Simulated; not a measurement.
# H2O+ (doublet): trial inputs and their diagnosis at angle H2–O1–H3 = 109.8°

2 inputs are run for H2O+ (doublet) as typed; the log has to tell whether the result can be used and what must change.

Program: an electronic-structure code, Gaussian basis. Level of theory: the settings change from run to run. These are calculated values, not measurements.

11 further runs of the same task are left out: 3 for a mislabelled method, 5 that didn't finish, 3 set aside as unsound or not needed.

### 1 What is computed

The geometry derives from a PBE0/def2-TZVP stationary point (not a proven minimum). One angle is set to the value named; bond lengths are kept.

3 atoms, charge 1, spin multiplicity 2.

Atoms are counted from 1 here; the program's logs count them from 0.

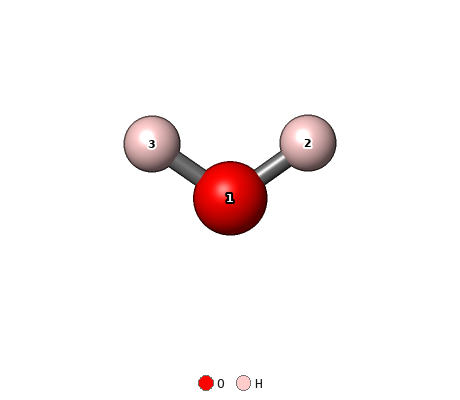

The structure; oxygen red, hydrogen pink; atoms are numbered from 1 in the order of the file.

### 2 Input 1

in.yaml

```yaml
crystal:
  periodic: [false, false, false]
  atoms:
    - {symbol: O, position_ang: [0.000000, -0.064607, 0.000000]}
    - {symbol: H, position_ang: [0.000000, 0.512764, -0.821140]}
    - {symbol: H, position_ang: [0.000000, 0.512764, 0.821140]}
basis:
  gaussian: {orbitals: cc-pVDZ}
total_charge: 1
magnetization: {spin_polarized: false, initial_magnetization: 1}
correlation: {active_space: {window: {electrons: 3, orbitals: 3}, states: [{multiplicity: 2, weights: [-1, 1]}]}}
```

Started as:

```sh
$ dft run in.yaml --threads 1 --pin off --events-out ev --progress --plain --max-ram 2393MiB
```

Output:

```text
Error: set 0 asks for 2 states and needs as many positive weights; it has [-1.0, 1.0]
```

Run time: 0.03 s. Hardware: 1 thread of Arm Neoverse V1, shared host.

Diagnosis: The run was refused. The list of states asked for (weights, spin or count) can't be met. To mend it, mend what the message names.

### 3 Input 2

in.yaml

```yaml
crystal:
  periodic: [false, false, false]
  atoms:
    - {symbol: O, position_ang: [0.000000, -0.064607, 0.000000]}
    - {symbol: H, position_ang: [0.000000, 0.512764, -0.821140]}
    - {symbol: H, position_ang: [0.000000, 0.512764, 0.821140]}
basis:
  gaussian: {orbitals: cc-pVDZ}
total_charge: 1
magnetization: {spin_polarized: false, initial_magnetization: 1}
correlation: {method: sc_nevpt2, electrons: valence}
accuracy: high
scf: {lower_state_search: off}
```

Same command.

Output:

```text
Error: this correlation method needs an active space: name one as the reference
```

Wall time 0.03 s (1 thread of Arm Neoverse V1, shared host).

Diagnosis: The run was refused. This method needs an active space and has none. Fix: add an active_space block.

### 4 How the runs ended

```csv
input,level,ended,cause,time
1,"CASSCF(3,3)/cc-pVDZ",refused,"the list of states asked for (weights, spin or count) can't be met",0.03 s
2,'sc_nevpt2'/cc-pVDZ,refused,this method needs an active space and has none,0.03 s
```

2 refused.
